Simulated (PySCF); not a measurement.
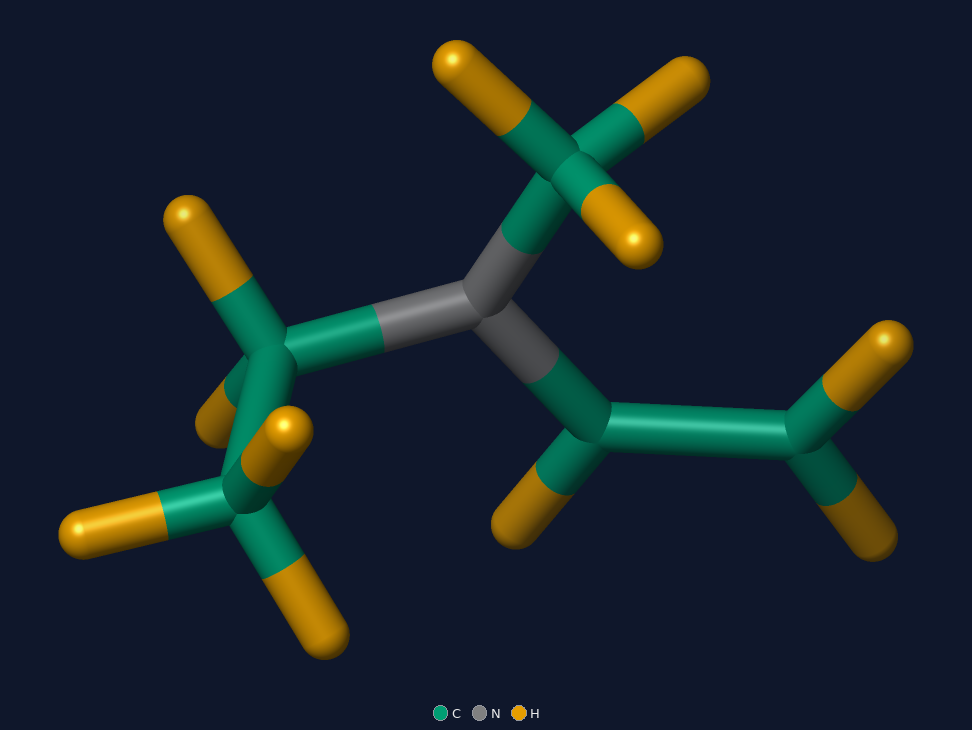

The computed structure is the end point of a PBE0-D3(BJ)/def2-SVP optimisation. No frequency run is at hand to confirm it as a minimum. Level of theory: PBE0/6-31+G*, gas phase (PySCF 2.14.0). Excitations: vertical, linear response.

What does the calculation give?

The species is C₅H₁₁N (`C=CN(C)CC`).
- dipole moment: 1.83 D
- HOMO energy (Kohn–Sham orbital): −5.48 eV
- LUMO energy (Kohn–Sham orbital): 0.34 eV
- HOMO–LUMO gap: 5.82 eV
- mean static polarisability: 71.6 bohr³
- lowest vertical singlet excitation: 4.84 eV
- its oscillator strength: 0.024
- brightest of the 10 lowest singlets: 5.92 eV
- its oscillator strength: 0.33

The TDDFT PBE0/6-31+G* run behind this (17 atoms in its input) took 18 s on one thread (processor not recorded).
